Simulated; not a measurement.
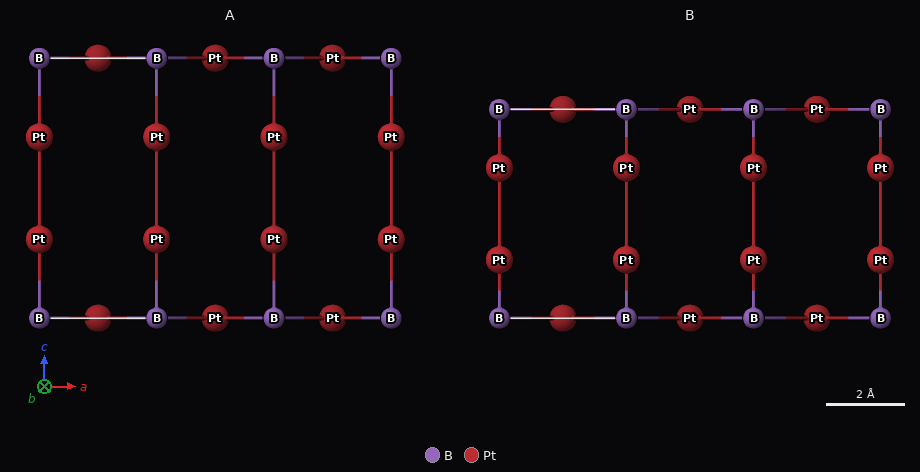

Two geometries of crystalline BPt₃ (a generated structure, set up in P4/mmm) (coarse preliminary run), drawn at one scale. One is the start of a relaxation, the other its converged end. A ball-and-stick model of the cell of the calculation, repeated 3 × 1 × 1 with one cell outlined, seen along the b axis.

Method: DFT PBE, scalar-relativistic, plane waves, PAW. (plane-wave cutoff 420 eV; k-point mesh 6 × 6 × 4; occupations gaussian; smearing width 0.1 eV; no spin polarisation; cell and atoms relaxed; force threshold 0.04 eV/Å; at most 70 steps)

Q: Which of the two is the end point?

A: Structure A is the relaxed one. After 8 accepted moves (10 points after the start) the energy has fallen by 2026 meV per atom. Largest force component: 18 eV/Å at the start, 0.0087 eV/Å at the end. Pressure: 78.16 GPa at the start and −0.23 GPa at the end. At 2 points the geometry stayed and the basis and grid were re-selected for the new cell (energy shift of 24.1 meV per atom at most each time). The largest moves relative to the cell, 0.16 Å, are those of Pt atoms. B stays in place. The volume changes by +6.1 %, with a = b 3.298 → 3.045 Å (−7.7 %), c 5.420 → 6.748 Å (+24.5 %). Some distances before and after: B–Pt 1.518 → 2.046 Å, Pt–Pt 2.383 → 2.657 Å, B–Pt 2.332 → 2.153 Å. The space group stays P4/mmm (No. 123). Cost: 31 s on 1 thread of Intel(R) Xeon(R) Platinum 8488C (Sapphire Rapids), with other jobs on the host, peak memory 0.4 GiB.
